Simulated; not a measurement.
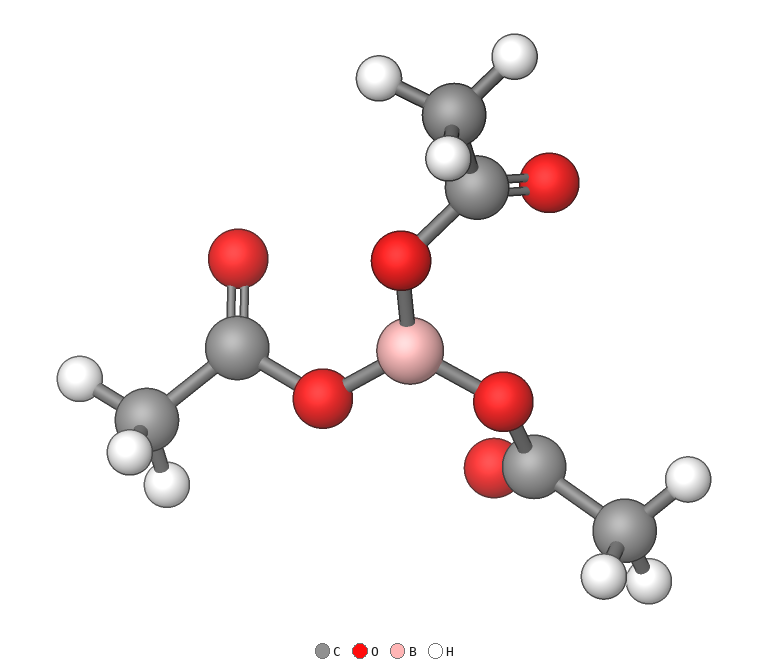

Starting geometry of the run.

Input:

```yaml
crystal:
  periodic: [false, false, false]
  atoms:
    - {symbol: C, position_ang: [-1.051342, -3.244938, -1.345871]}
    - {symbol: C, position_ang: [-1.252757, -1.813638, -0.973316]}
    - {symbol: O, position_ang: [-2.280453, -1.210429, -1.017176]}
    - {symbol: O, position_ang: [-0.070834, -1.238811, -0.603995]}
    - {symbol: B, position_ang: [0.041159, -0.051154, 0.070706]}
    - {symbol: O, position_ang: [-0.884380, 0.275603, 1.027202]}
    - {symbol: C, position_ang: [-1.185430, 1.550004, 1.413233]}
    - {symbol: C, position_ang: [-1.939480, 1.548385, 2.701406]}
    - {symbol: O, position_ang: [-0.901739, 2.507980, 0.762270]}
    - {symbol: O, position_ang: [1.190151, 0.687345, -0.042069]}
    - {symbol: C, position_ang: [1.931162, 0.801009, -1.182986]}
    - {symbol: C, position_ang: [3.285315, 1.351930, -0.881752]}
    - {symbol: O, position_ang: [1.505770, 0.523242, -2.261804]}
    - {symbol: H, position_ang: [-0.325447, -3.306025, -2.159266]}
    - {symbol: H, position_ang: [-1.997506, -3.683323, -1.651708]}
    - {symbol: H, position_ang: [-0.634740, -3.793275, -0.498496]}
    - {symbol: H, position_ang: [-1.342812, 1.067992, 3.479524]}
    - {symbol: H, position_ang: [-2.851543, 0.959753, 2.583273]}
    - {symbol: H, position_ang: [-2.183707, 2.567968, 2.987323]}
    - {symbol: H, position_ang: [3.855985, 1.451718, -1.801167]}
    - {symbol: H, position_ang: [3.805124, 0.694962, -0.181400]}
    - {symbol: H, position_ang: [3.178205, 2.323602, -0.395329]}
basis:
  gaussian: {orbitals: def2-SVP}
hamiltonian: {xc: {name: r2SCAN}}
md: {timestep: 1 fs, n_steps: 20, ensemble: nvt_nose_hoover, temperature: 1000, initial_velocities: maxwell_boltzmann, seed: 796}
```

Command:

```sh
dft run in.yaml --threads 4 --pin off --events-out ev --progress --plain --max-ram 46080MiB --backend cuda --devices 0, --max-vram 37GiB
```

What the program printed (its end):

```
mean field -19306.29900393 eV, -709.4934021149 hartree, gradient 2.7e-5 eV, S^2 0.000000; 1 other end points of the search recorded, 0 dependent functions left out
the calculation of the forces begins
reference -19306.29901788 eV, -709.4934026275 hartree; 49, 49 occupied and 178, 178 virtual orbitals, 2482 factors
md step    20: t =    20.00 fs  T =   511.7 K  F+E_penalty+E_count = -19306.29900393 eV  E_kin = 1.322954 eV  conserved = -19304.99635535 eV  (37 SCF iters)
Total energy: -19306.29901788 eV, -709.4934026275 hartree
Atom 0 at    -0.912177    -3.239947    -1.461053 Å, force    -1.850060    -0.929048    -2.866966 eV/Å
Atom 1 at    -1.173377    -1.854006    -1.085572 Å, force     0.702910     1.593191     1.889565 eV/Å
Atom 2 at    -2.209199    -1.250000    -1.158142 Å, force     0.724656    -0.034407    -0.256907 eV/Å
Atom 3 at    -0.002667    -1.305607    -0.425526 Å, force    -1.847662    -0.379648    -0.989644 eV/Å
Atom 4 at     0.019925    -0.052555     0.156350 Å, force     2.303990    -0.497663    -0.965833 eV/Å
Atom 5 at    -0.870259     0.378918     1.034399 Å, force    -1.303742     0.607568     1.332098 eV/Å
Atom 6 at    -1.126105     1.692565     1.495451 Å, force    -1.056422    -1.786137    -0.611266 eV/Å
Atom 7 at    -2.017888     1.575252     2.693090 Å, force    -0.018728     0.588935    -0.293610 eV/Å
Atom 8 at    -0.834127     2.632073     0.838356 Å, force     0.401521     0.946171     0.028515 eV/Å
Atom 9 at     1.245904     0.636359     0.015063 Å, force    -0.990220     0.108737    -0.331440 eV/Å
Atom 10 at     1.816431     0.790313    -1.226973 Å, force     0.056588    -0.387337    -0.041378 eV/Å
Atom 11 at     3.269689     1.298180    -0.939101 Å, force    -2.422280    -2.934872    -0.755380 eV/Å
Atom 12 at     1.256563     0.433516    -2.249502 Å, force     1.091425     0.932781     1.152016 eV/Å
Atom 13 at    -0.509926    -3.365640    -2.519543 Å, force     0.713914     0.230641     1.480229 eV/Å
Atom 14 at    -1.891662    -3.704552    -1.677861 Å, force    -0.280420     0.303225     0.293943 eV/Å
Atom 15 at    -0.555610    -3.824777    -0.648501 Å, force     1.443035    -0.586368     0.606708 eV/Å
Atom 16 at    -1.668538     0.840355     3.409349 Å, force     0.153095    -0.098609     0.417969 eV/Å
Atom 17 at    -3.033744     1.325885     2.418258 Å, force    -0.438870    -1.102550    -0.887121 eV/Å
Atom 18 at    -2.301900     2.535585     3.080753 Å, force     0.860793     1.043752     0.865077 eV/Å
Atom 19 at     3.668322     1.661656    -1.874053 Å, force     0.822180    -0.105495    -0.333216 eV/Å
Atom 20 at     3.602080     0.256603    -0.536100 Å, force     0.573811     2.022639    -0.540282 eV/Å
Atom 21 at     3.159161     2.056136    -0.190216 Å, force     0.360487     0.464495     0.806924 eV/Å
Dipole moment:     0.095754    -0.414779     0.602662 e Å
```

The run converged.

Time and hardware: the run behind this (22 atoms in its input) took 32 s on one NVIDIA H100 GPU, with 4 threads of AMD EPYC 7R13. The host and GPU were shared, so the time is rough. The program was a development build.
